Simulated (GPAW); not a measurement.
# H-GeGe-H chair monolayer: dipole along the normal against field, fitted and tested on a withheld row

System: H-GeGe-H chair monolayer, 2 H and 2 Ge in the cell. Cell as run: a = 4.075, b = 4.075, c = 17.862 Å, angles 90.0, 90.0, 120.0°, 4 atoms. From the study “Screening of a field by H-GeGe-H chair monolayer”.

Method: GPAW, PAW setups; layer in a repeated cell with vacuum, relaxation of atoms and in-plane cell; induced dipole against applied field (GPAW 26.7.0). Settings shared by all rows: cutoff 500 eV. The levels nearest the Fermi level on the mesh lie 1.02 eV apart, so the slab is gapped there: the smearing puts the Fermi level inside the gap, and from either face the ionisation energy is the work function plus 0.53 eV. Both are Kohn-Sham levels on the mesh, and semilocal gaps are too small, so the affinity tends to come out too large and the ionisation energy too small. The layer's cell and atoms come from the relaxation; spin-orbit coupling and temperature are left out.

The table, with one value held back:

```csv
field (V/Å),dipole along the normal (e·Å)
-0.2,-0.0608
-0.1,?
-0.05,-0.0152
0,0.0012
0.05,0.0152
0.1,0.0304
0.2,0.0608
0.3,0.0913
```

**Question.** Fit the rows given and predict the dipole along the normal at field = -0.1 V/Å.

**Law.** In a weak field the induced dipole is proportional to the field, so the points should lie on a straight line whose intercept is the permanent dipole. In symbols, p = c0 + c1 F, with dipole along the normal in e·Å.

**Fit.** Least squares on 7 rows: the means are 0.0571429 for F and 0.0175571 for the value; the sums about the means are Sxx = 0.162143 and Sxy = 0.0492471. So c1 = Sxy/Sxx = 0.303727 and c0 = 0.0175571 − c1 × 0.0571429 = 2.0132e-4.

| field (V/Å) | computed | fit | computed − fit |
| --- | --- | --- | --- |
| -0.2 | -0.0608 | -0.06054 | -0.00026 |
| -0.05 | -0.0152 | -0.01499 | -0.00021 |
| 0 | 0.0012 | 0.00020 | 0.00100 |
| 0.05 | 0.0152 | 0.01539 | -0.00019 |
| 0.1 | 0.0304 | 0.03057 | -0.00017 |
| 0.2 | 0.0608 | 0.06095 | -0.00015 |
| 0.3 | 0.0913 | 0.09132 | -0.00002 |

The slope, 0.304 e Å²/V, is the response of the cell; times 14.40 eV Å it is a polarisability volume α of 4.37 Å³. Over the cell's area of 14.38 Å², 4πα/A = 3.82 Å, which in a slab model is d (1 − 1/ε).

**Prediction.** At field = -0.1 V/Å the law predicts -0.03017 e·Å. The computed value is -0.0304 e·Å, 0.00023 below the prediction (0.8 % of it). The row lies between fitted rows, so this is an interpolation. The miss is smaller than the rms residual of the fit, 0.00041.

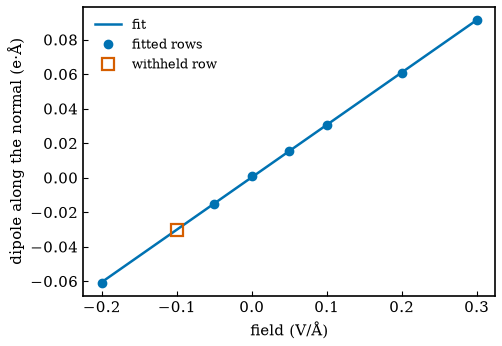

The rows, the fitted law and the withheld row.

Measured cost of this study's runs, whether or not they are used above (GPAW, whole script, PBE, GeH, 4 atoms, k-mesh 9×9, cutoff 500 eV): 8 runs, 21 to 86 s each, on 1 thread of Arm Neoverse V1, shared host.

[Logs are printed without paths, hosts, clocks, repeated set-up lines and the standing remarks that a program may print on its own settings, such as how far it seeks lower states.]

[Hosts, paths, dates, database ids (printed as entryN), source tags and the programs' standing remarks are cut or masked in the printed files.]
